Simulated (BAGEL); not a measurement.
**Si2H4F2 (SMILES F[SiH2][SiH2]F) at 4 levels**

Wanted: a comparison of 4 runs (HF/6-31G*, B3LYP/6-31G*, PBE0/6-31G*, RI-MP2/6-31G*) of Si2H4F2. 

Program for the calculation: BAGEL 1.2.2.

17 further runs of the same task are left out: 17 set aside as unsound or not needed.

### Step 1. The molecule

The species is Si2H4F2 (8 atoms), meant as a singlet with charge 0. As SMILES, `F[SiH2][SiH2]F`. The coordinates come from a PBE0-D4/def2-TZVP relaxation. This is one conformer, not always the lowest.

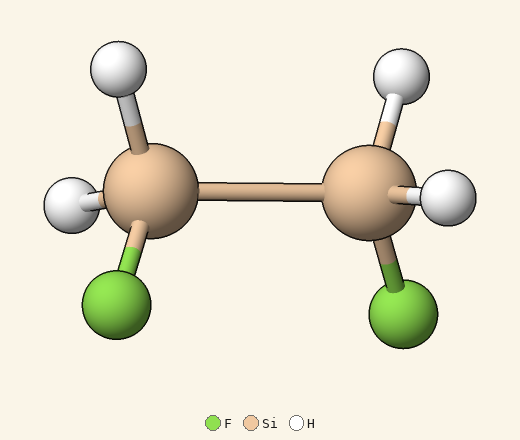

Viewed from a chosen angle; fluorine green, silicon light orange, hydrogen white.

### Step 2. The energy at HF/6-31G(d) (density fitting with qzvpp-jkfit, spherical functions) (run 1)

job.json

```json
{ "bagel" : [

{
  "title" : "molecule",
  "basis" : "6-31gs.json",
  "df_basis" : "qzvpp-jkfit",
  "angstrom" : "true",
  "geometry" : [
    { "atom" : "F", "xyz" : [      -1.934800,       1.205800,      -0.274500 ] },
    { "atom" : "Si", "xyz" : [      -0.357800,       1.128100,       0.012400 ] },
    { "atom" : "Si", "xyz" : [       0.358600,      -1.109600,       0.044100 ] },
    { "atom" : "F", "xyz" : [       0.281000,      -1.742000,      -1.428800 ] },
    { "atom" : "H", "xyz" : [       0.340100,       1.914200,      -1.037000 ] },
    { "atom" : "H", "xyz" : [      -0.099800,       1.743700,       1.341600 ] },
    { "atom" : "H", "xyz" : [       1.774800,      -1.164000,       0.495400 ] },
    { "atom" : "H", "xyz" : [      -0.477100,      -1.941900,       0.946800 ] }
  ]
},

{ "title" : "hf" },

{ "title" : "print", "file" : "orbitals.molden", "orbitals" : "true" }

]}
```

The basis set 6-31G* is read from a file made from the Basis Set Exchange's data (not shown).

The run is started by

```sh
BAGEL_NUM_THREADS=1 BAGEL job.json > job.out
```

Log:

```text
* using 1 threads per process

  ===============================================================
  ===============================================================

  *** Geometry ***

  { "atom" : "F", "xyz" : [     -3.656242,      2.278632,     -0.518730 ] },
  { "atom" : "Si", "xyz" : [     -0.676144,      2.131800,      0.023433 ] },
  { "atom" : "Si", "xyz" : [      0.677656,     -2.096840,      0.083337 ] },
  { "atom" : "F", "xyz" : [      0.531013,     -3.291903,     -2.700041 ] },
  { "atom" : "H", "xyz" : [      0.642696,      3.617314,     -1.959646 ] },
  { "atom" : "H", "xyz" : [     -0.188595,      3.295115,      2.535257 ] },
  { "atom" : "H", "xyz" : [      3.353886,     -2.199641,      0.936170 ] },
  { "atom" : "H", "xyz" : [     -0.901588,     -3.669659,      1.789193 ] },

  Number of auxiliary basis functions:      482

  Since a DF basis is specified, we compute 2- and 3-index integrals:
    o Being stored without compression. Storage requirement is 0.020 GB

  Number of basis functions:       72
  Number of electrons      :       50

    * METHOD: MOLECULE                             0.24

  *** RHF ***

  === Nuclear Repulsion ===
   221.6050319839

      * DIIS with orbital gradients will be used.

  === RHF iteration (6-31gs.json) ===
      0       -778.90164505          0.02322310           0.07
      1       -779.05199863          0.01514632           0.07
      2       -779.13942268          0.00132742           0.07
      3       -779.14066007          0.00016027           0.07
      4       -779.14068143          0.00003318           0.07
      5       -779.14068245          0.00000740           0.07
      6       -779.14068250          0.00000229           0.07
      7       -779.14068251          0.00000059           0.08
      8       -779.14068251          0.00000015           0.07
      9       -779.14068251          0.00000004           0.07
     10       -779.14068251          0.00000001           0.07
    * SCF iteration converged.

    * Permanent dipole moment:
           (   -0.561457,    -0.188298,    -0.597365) a.u.

    * METHOD: HF                                   0.94

    * METHOD: PRINT                                0.01

  ===============================================================
```

It took 1.4 s on 1 thread of Arm Neoverse V2, shared host; peak memory 0.1 GiB.

### Step 3. The energy at B3LYP/6-31G(d) (density fitting with qzvpp-jkfit, spherical functions) (run 2)

dft.json

```json
{ "bagel": [

{
  "title": "molecule",
  "basis": "6-31gs.json",
  "df_basis": "qzvpp-jkfit",
  "angstrom": "true",
  "geometry": [
    { "atom": "F", "xyz": [      -1.934800,       1.205800,      -0.274500 ] },
    { "atom": "Si", "xyz": [      -0.357800,       1.128100,       0.012400 ] },
    { "atom": "Si", "xyz": [       0.358600,      -1.109600,       0.044100 ] },
    { "atom": "F", "xyz": [       0.281000,      -1.742000,      -1.428800 ] },
    { "atom": "H", "xyz": [       0.340100,       1.914200,      -1.037000 ] },
    { "atom": "H", "xyz": [      -0.099800,       1.743700,       1.341600 ] },
    { "atom": "H", "xyz": [       1.774800,      -1.164000,       0.495400 ] },
    { "atom": "H", "xyz": [      -0.477100,      -1.941900,       0.946800 ] }
  ]
},

{ "title": "ks", "xc_func": "b3lyp" },

{ "title": "print", "file": "orbitals.molden", "orbitals": "true" }

]}
```

The basis set 6-31G* is read from a file made from the Basis Set Exchange's data (not shown).

The run is started by

```sh
BAGEL_NUM_THREADS=1 BAGEL dft.json > dft.out
```

Log:

```text
* using 1 threads per process

  ===============================================================
  ===============================================================

  *** Geometry ***

  { "atom" : "F", "xyz" : [     -3.656242,      2.278632,     -0.518730 ] },
  { "atom" : "Si", "xyz" : [     -0.676144,      2.131800,      0.023433 ] },
  { "atom" : "Si", "xyz" : [      0.677656,     -2.096840,      0.083337 ] },
  { "atom" : "F", "xyz" : [      0.531013,     -3.291903,     -2.700041 ] },
  { "atom" : "H", "xyz" : [      0.642696,      3.617314,     -1.959646 ] },
  { "atom" : "H", "xyz" : [     -0.188595,      3.295115,      2.535257 ] },
  { "atom" : "H", "xyz" : [      3.353886,     -2.199641,      0.936170 ] },
  { "atom" : "H", "xyz" : [     -0.901588,     -3.669659,      1.789193 ] },

  Number of auxiliary basis functions:      482

  Since a DF basis is specified, we compute 2- and 3-index integrals:
    o Being stored without compression. Storage requirement is 0.020 GB

  Number of basis functions:       72
  Number of electrons      :       50

    * METHOD: MOLECULE                             0.24

  *** Kohn-Sham DFT ***

    * Removing 13410 points whose weight is below 1.00e-10
    * Grid points: 105838

  === Nuclear Repulsion ===
   221.6050319839

       - DIIS with orbital gradients will be used.

  === KS iteration (b3lyp / 6-31gs.json) ===
      0       -756.24691677          0.12843660           0.35
      1       -728.43442304          0.11574371           0.36
      2       -744.53989421          0.15137401           0.35
      3       -769.62023945          0.12834321           0.37
      4       -773.06687393          0.11789555           0.37
      5       -773.94386319          0.11380168           0.38
      6       -774.07607013          0.11335897           0.36
      7       -729.20771883          0.17805589           0.36
      8       -779.82206683          0.05215255           0.36
      9       -780.86146644          0.02457242           0.36
     10       -781.10305112          0.01224375           0.36
     11       -781.16428303          0.00259891           0.36
     12       -781.16636985          0.00179143           0.40
     13       -781.16748558          0.00053220           0.38
     14       -781.16759983          0.00004776           0.35
     15       -781.16760097          0.00000526           0.35
     16       -781.16760098          0.00000136           0.35
     17       -781.16760099          0.00000043           0.36
     18       -781.16760099          0.00000012           0.35
     19       -781.16760099          0.00000006           0.35
     20       -781.16760099          0.00000003           0.34
     21       -781.16760099          0.00000000           0.34
    * SCF iteration converged.

    * Permanent dipole moment:
           (   -0.472558,    -0.158484,    -0.502792) a.u.

    * METHOD: KS                                   8.33

    * METHOD: PRINT                                0.01

  ===============================================================
```

It took 9 s on 1 thread of Arm Neoverse V2, shared host; peak memory 0.39 GiB.

### Step 4. The energy at PBE0/6-31G(d) (density fitting with qzvpp-jkfit, spherical functions) (run 3)

input.json

```json
{ "bagel": [

{
  "title": "molecule",
  "basis": "6-31gs.json",
  "df_basis": "qzvpp-jkfit",
  "angstrom": "true",
  "geometry": [
    { "atom": "F", "xyz": [   -1.934800,    1.205800,   -0.274500 ] },
    { "atom": "Si", "xyz": [   -0.357800,    1.128100,    0.012400 ] },
    { "atom": "Si", "xyz": [    0.358600,   -1.109600,    0.044100 ] },
    { "atom": "F", "xyz": [    0.281000,   -1.742000,   -1.428800 ] },
    { "atom": "H", "xyz": [    0.340100,    1.914200,   -1.037000 ] },
    { "atom": "H", "xyz": [   -0.099800,    1.743700,    1.341600 ] },
    { "atom": "H", "xyz": [    1.774800,   -1.164000,    0.495400 ] },
    { "atom": "H", "xyz": [   -0.477100,   -1.941900,    0.946800 ] }
  ]
},
{
  "title": "ks",
  "xc_func": "pbe0"
},
{
  "title": "print",
  "file": "orbitals.molden",
  "orbitals": "true"
}

]}
```

The basis set 6-31G* is read from a file made from the Basis Set Exchange's data (not shown).

The run is started by

```sh
BAGEL_NUM_THREADS=1 BAGEL input.json > input.out
```

Log:

```text
* using 1 threads per process

  ===============================================================
  ===============================================================

  *** Geometry ***

  { "atom" : "F", "xyz" : [     -3.656242,      2.278632,     -0.518730 ] },
  { "atom" : "Si", "xyz" : [     -0.676144,      2.131800,      0.023433 ] },
  { "atom" : "Si", "xyz" : [      0.677656,     -2.096840,      0.083337 ] },
  { "atom" : "F", "xyz" : [      0.531013,     -3.291903,     -2.700041 ] },
  { "atom" : "H", "xyz" : [      0.642696,      3.617314,     -1.959646 ] },
  { "atom" : "H", "xyz" : [     -0.188595,      3.295115,      2.535257 ] },
  { "atom" : "H", "xyz" : [      3.353886,     -2.199641,      0.936170 ] },
  { "atom" : "H", "xyz" : [     -0.901588,     -3.669659,      1.789193 ] },

  Number of auxiliary basis functions:      482

  Since a DF basis is specified, we compute 2- and 3-index integrals:
    o Being stored without compression. Storage requirement is 0.020 GB

  Number of basis functions:       72
  Number of electrons      :       50

    * METHOD: MOLECULE                             0.24

  *** Kohn-Sham DFT ***

    * Removing 13410 points whose weight is below 1.00e-10
    * Grid points: 105838

  === Nuclear Repulsion ===
   221.6050319839

       - DIIS with orbital gradients will be used.

  === KS iteration (pbe0 / 6-31gs.json) ===
      0       -755.81757149          0.12819998           0.36
      1       -728.04998887          0.11398034           0.36
      2       -744.20032030          0.15084501           0.35
      3       -769.09780716          0.12891877           0.34
      4       -772.55620456          0.11815107           0.36
      5       -773.39339468          0.11420858           0.37
      6       -773.54382535          0.11365561           0.35
      7       -729.61805335          0.18282750           0.34
      8       -779.48875774          0.04942774           0.38
      9       -780.45706220          0.02119026           0.34
     10       -780.64543776          0.01006724           0.34
     11       -780.68677948          0.00216199           0.34
     12       -780.68835600          0.00128107           0.36
     13       -780.68893308          0.00037185           0.34
     14       -780.68898967          0.00002837           0.34
     15       -780.68899006          0.00000537           0.34
     16       -780.68899008          0.00000178           0.35
     17       -780.68899009          0.00000020           0.36
     18       -780.68899009          0.00000015           0.35
     19       -780.68899009          0.00000008           0.35
     20       -780.68899009          0.00000004           0.34
     21       -780.68899009          0.00000001           0.34
    * SCF iteration converged.

    * Permanent dipole moment:
           (   -0.484426,    -0.162460,    -0.515420) a.u.

    * METHOD: KS                                   8.14

    * METHOD: PRINT                                0.01

  ===============================================================
```

Wall time 8.7 s (1 thread of Arm Neoverse V2, shared host); peak memory 0.39 GiB.

### Step 5. The energy at RI-MP2/6-31G(d) (density fitting with qzvpp-jkfit, spherical functions) (run 4)

calc.json

```json
{ "bagel": [

{
  "title": "molecule",
  "basis": "6-31gs.json",
  "df_basis": "qzvpp-jkfit",
  "angstrom": true,
  "geometry": [
    { "atom": "F", "xyz": [   -1.934800,    1.205800,   -0.274500 ] },
    { "atom": "Si", "xyz": [   -0.357800,    1.128100,    0.012400 ] },
    { "atom": "Si", "xyz": [    0.358600,   -1.109600,    0.044100 ] },
    { "atom": "F", "xyz": [    0.281000,   -1.742000,   -1.428800 ] },
    { "atom": "H", "xyz": [    0.340100,    1.914200,   -1.037000 ] },
    { "atom": "H", "xyz": [   -0.099800,    1.743700,    1.341600 ] },
    { "atom": "H", "xyz": [    1.774800,   -1.164000,    0.495400 ] },
    { "atom": "H", "xyz": [   -0.477100,   -1.941900,    0.946800 ] }
  ]
},
{ "title": "hf" },
{ "title": "mp2", "ncore": 12 }

]}
```

The basis set 6-31G* is read from a file made from the Basis Set Exchange's data (not shown).

The run is started by

```sh
BAGEL_NUM_THREADS=1 BAGEL calc.json > calc.out
```

Log:

```text
* using 1 threads per process

  ===============================================================
  ===============================================================

  *** Geometry ***

  { "atom" : "F", "xyz" : [     -3.656242,      2.278632,     -0.518730 ] },
  { "atom" : "Si", "xyz" : [     -0.676144,      2.131800,      0.023433 ] },
  { "atom" : "Si", "xyz" : [      0.677656,     -2.096840,      0.083337 ] },
  { "atom" : "F", "xyz" : [      0.531013,     -3.291903,     -2.700041 ] },
  { "atom" : "H", "xyz" : [      0.642696,      3.617314,     -1.959646 ] },
  { "atom" : "H", "xyz" : [     -0.188595,      3.295115,      2.535257 ] },
  { "atom" : "H", "xyz" : [      3.353886,     -2.199641,      0.936170 ] },
  { "atom" : "H", "xyz" : [     -0.901588,     -3.669659,      1.789193 ] },

  Number of auxiliary basis functions:      482

  Since a DF basis is specified, we compute 2- and 3-index integrals:
    o Being stored without compression. Storage requirement is 0.020 GB

  Number of basis functions:       72
  Number of electrons      :       50

    * METHOD: MOLECULE                             0.24

  *** RHF ***

  === Nuclear Repulsion ===
   221.6050319839

      * DIIS with orbital gradients will be used.

  === RHF iteration (6-31gs.json) ===
      0       -778.90164505          0.02322310           0.08
      1       -779.05199863          0.01514632           0.07
      2       -779.13942268          0.00132742           0.07
      3       -779.14066007          0.00016027           0.07
      4       -779.14068143          0.00003318           0.07
      5       -779.14068245          0.00000740           0.07
      6       -779.14068250          0.00000229           0.07
      7       -779.14068251          0.00000059           0.12
      8       -779.14068251          0.00000015           0.08
      9       -779.14068251          0.00000004           0.07
     10       -779.14068251          0.00000001           0.07
    * SCF iteration converged.

    * Permanent dipole moment:
           (   -0.561457,    -0.188298,    -0.597365) a.u.

    * METHOD: HF                                   1.03

  *** RHF ***

  === Nuclear Repulsion ===
   221.6050319839

      * DIIS with orbital gradients will be used.

  === RHF iteration (6-31gs.json) ===
      0       -779.14068251          0.00000000           0.08
    * SCF iteration converged.

    * Permanent dipole moment:
           (   -0.561457,    -0.188298,    -0.597365) a.u.

  === DF-MP2 calculation ===

    * freezing 12 orbitals
    * 3-index integral transformation done
    * assembly done

      MP2 correlation energy:   -0.4960731073      0.04

      MP2 total energy:       -779.6367556182

    * METHOD: MP2                                  0.21

  ===============================================================
```

Run time: 1.7 s. Hardware: 1 thread of Arm Neoverse V2, shared host; peak memory 0.1 GiB.

### Step 6. All runs side by side

| run | level | frozen core orbitals | energy (Eh) | dipole moment (D) | HOMO energy (eV) | LUMO energy (eV) | wall time |
| --- | --- | --- | --- | --- | --- | --- | --- |
| 1 | HF/6-31G* (density fitting with qzvpp-jkfit, spherical functions) | – | -779.140683 | 2.14 | -11.35 | 2.67 | 1.4 s |
| 2 | B3LYP/6-31G* (density fitting with qzvpp-jkfit, spherical functions) | – | -781.167601 | 1.80 | -8.02 | -0.73 | 9 s |
| 3 | PBE0/6-31G* (density fitting with qzvpp-jkfit, spherical functions) | – | -780.688990 | 1.84 | -8.27 | -0.57 | 8.7 s |
| 4 | RI-MP2/6-31G* (density fitting with qzvpp-jkfit, spherical functions) | 12 | -779.636756 | – | – | – | 1.7 s |

### Step 7. Summary of results

```
                                           quantity          value
                                run 4: total energy  -779.63676 Eh
run 4: correlation energy (12 core orbitals frozen)     -496.1 mEh
```

What this shows: Over runs 1, 2, 3 the dipole moment (its size) runs from 1.80 D (B3LYP/6-31G*) to 2.14 D (HF/6-31G*). Over runs 1, 2, 3 the HOMO–LUMO gap runs from 7.29 eV (B3LYP/6-31G*) to 14.02 eV (HF/6-31G*). Exact exchange widens orbital gaps. Totals of different functionals can't be ranked against each other. All runs together took 21 s, the longest 9 s.
